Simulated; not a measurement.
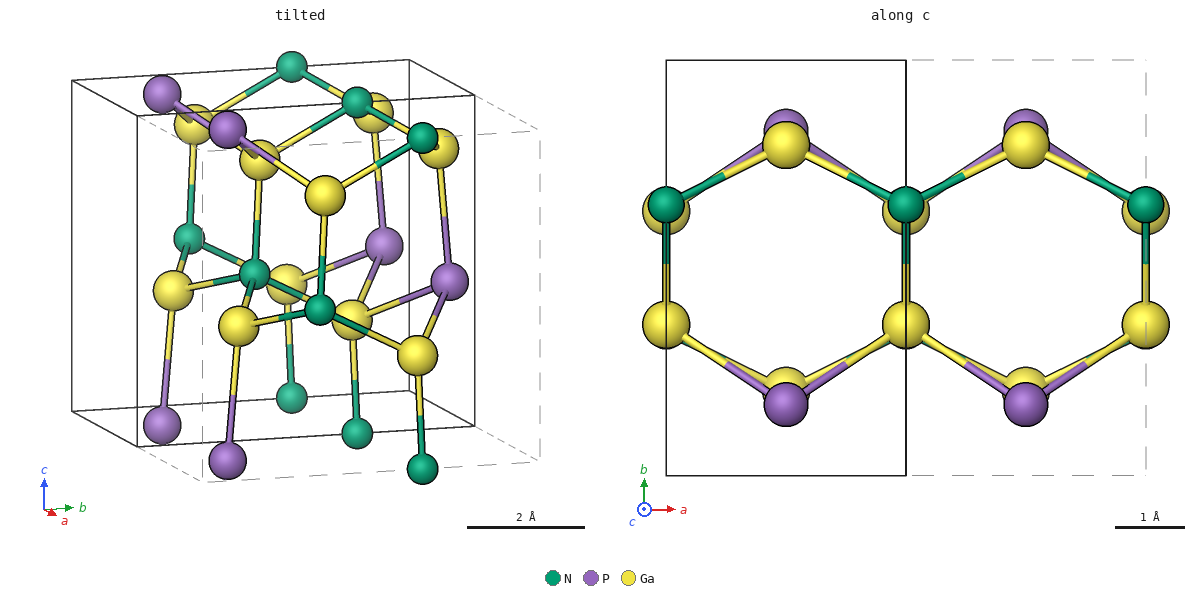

The figure gives a ball-and-stick picture of the atoms, viewed slightly off an axis and along the c axis. One conventional unit cell is drawn solid; the view covers 2×1×1 cells.

Ga₂PN, space group Pmc2_1 (No. 26), a = 3.51 Å, b = 6.09 Å, c = 5.76 Å, α = 90.00°, β = 90.00°, γ = 90.00°.

Results below were computed with difference of finished runs, DFT, r2SCAN, plane waves, PAW; the settings were plane waves up to 500 eV.

How large a gap does the method give, if there is one?

A semiconductor at this level, with a gap of 0.55 eV.

Provenance: a structure type filled with these elements by a generator (whether the compound takes this form wasn't checked). Earlier steps of the study may have refined or changed the cell and positions. A calculation with the program used it as input.
